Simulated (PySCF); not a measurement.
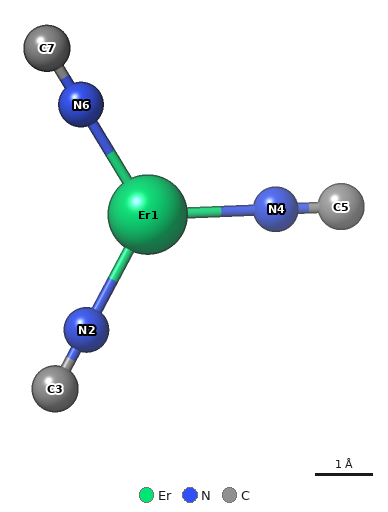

This is the input geometry for a relaxation of ErC3N3. The picture is a ball-and-stick view, seen at a tilt.

Theory: RKS BP86, Er lcecp-1-SVP with ECP57, N def2-SVP, C def2-SVP; non-relativistic Hamiltonian with scalar-relativistic core potentials; density fitting (PySCF).

The input:
```
mol = gto.M(atom='''
Er     0.00000     0.00000    -0.00000
N      2.30872     0.00001    -0.00000
C      3.48872     0.00002    -0.00000
N     -1.15437     1.99941     0.00000
C     -1.74437     3.02131     0.00000
N     -1.15435    -1.99942    -0.00000
C     -1.74434    -3.02132    -0.00000''',
    basis={'Er': 'lcecp-1-SVP', 'N': 'def2-SVP', 'C': 'def2-SVP'},
    ecp={'Er': 'lcecp-1-SVP'},
    charge=0, spin=0)
mf = dft.RKS(mol, xc='B88,P86')
mf.grids.atom_grid = (50, 194)  # f atoms: at least (60, 302), unpruned
mf = mf.density_fit()  # Er AutoAux, N def2-universal-JKFIT, C def2-universal-JKFIT
mf.conv_tol = 1e-08; mf.max_cycle = 55
mf.kernel(dm0)
# quasi-Newton relaxation in Cartesian coordinates to a largest gradient under 0.00045 Eh/bohr, steps kept in the point group
```

Launched with:
```bash
OMP_NUM_THREADS=2 python run.py
```

Question: Where does the relaxation end?

Answer: The largest moves after the best rigid fit, 0.13 Å, are those of N2, N4 and N6. By element the largest moves are N 0.13 Å, C 0.11 Å. Er stays in place. Some distances before and after: Er1–N2 2.309 → 2.180 Å, N2–C3 1.180 → 1.201 Å. Over 4 geometry steps the energy falls by 38.7 kJ/mol. The largest force component goes from 3.7 to 0.0025 eV/Å.

History of the run:

| step | E − E(0), kJ/mol | largest force component, eV/Å |
| --- | --- | --- |
| 0 | 0.00 | 3.6879 |
| 1 | -23.39 | 2.0002 |
| 2 | -37.19 | 0.6865 |
| 3 | -38.70 | 0.0494 |
| 4 | -38.71 | 0.0025 |

The structure at the end:

```xyz
7

Er    0.0000    0.0000    0.0000
N     2.1797    0.0000    0.0000
C     3.3804    0.0000    0.0000
N    -1.0899    1.8877    0.0000
C    -1.6902    2.9275    0.0000
N    -1.0899   -1.8877    0.0000
C    -1.6902   -2.9275    0.0000
```

After the run, drawn alike:

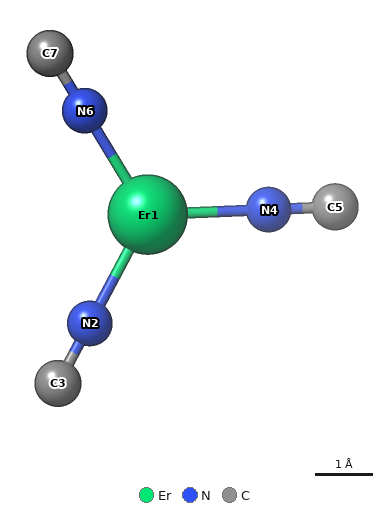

The PySCF run behind this (7 atoms in its input) took 25 s of wall time on 2 threads of Arm Neoverse V1. The host was shared with other jobs, which can slow a run.
